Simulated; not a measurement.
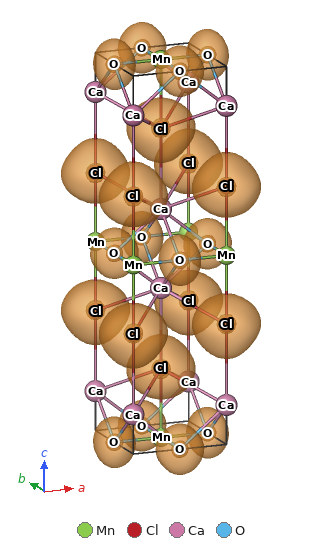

Figure 1: Ca2MnCl2O2. Isosurface of the electron localisation function at 0.65 (orange), seen slightly off an axis. Core shells are left out. Sticks mark near contacts.

Space group I4/mmm; built by placing these elements on a known structure type; not relaxed (largest force 0.8 eV/Å); computed without spin polarisation.

Computed with an electronic-structure code, DFT, PAW plane waves, r2SCAN.

In a PAW calculation such maps are meaningful between the atoms, not at the nuclei.

```yaml
crystal:
  lattice:
    - [3.82470, 0.00000, 0.00000]
    - [0.00000, 3.82470, 0.00000]
    - [0.00000, 0.00000, 14.86382]
  atoms:
    - { symbol: Mn, position: [0.00000, 0.00000, 0.50000] }
    - { symbol: Mn, position: [0.50000, 0.50000, 0.00000] }
    - { symbol: Cl, position: [0.00000, 0.00000, 0.31738] }
    - { symbol: Cl, position: [0.50000, 0.50000, 0.81738] }
    - { symbol: Cl, position: [0.00000, 0.00000, 0.68262] }
    - { symbol: Cl, position: [0.50000, 0.50000, 0.18262] }
    - { symbol: Ca, position: [0.00000, 0.00000, 0.10434] }
    - { symbol: Ca, position: [0.50000, 0.50000, 0.60434] }
    - { symbol: Ca, position: [0.00000, 0.00000, 0.89566] }
    - { symbol: Ca, position: [0.50000, 0.50000, 0.39566] }
    - { symbol: O, position: [0.00000, 0.50000, 0.00000] }
    - { symbol: O, position: [0.50000, 0.00000, 0.50000] }
    - { symbol: O, position: [0.50000, 0.00000, 0.00000] }
    - { symbol: O, position: [0.00000, 0.50000, 0.50000] }
```

> What do the ELF domains correspond to?

The surface consists of four regions wrapped around Cl (the valence shell of each) and four regions wrapped around O (the valence shell of each), counted in one cell of 14 atoms. Regions shared between cells count once.

Values along some short contacts:
Mn–O (1.91 Å): the ELF peaks at about 0.85 in the valence shell of O, 0.6 Å from its nucleus, and is about 0.15 at the midpoint: no localised pair shows between them. Ca–O (2.46 Å): the ELF is about 0.05 at the midpoint; no localised pair shows between them.

Run time: the run behind this (7 atoms in its input) took 96 s of wall time on one thread (processor not recorded). The program was a development build.
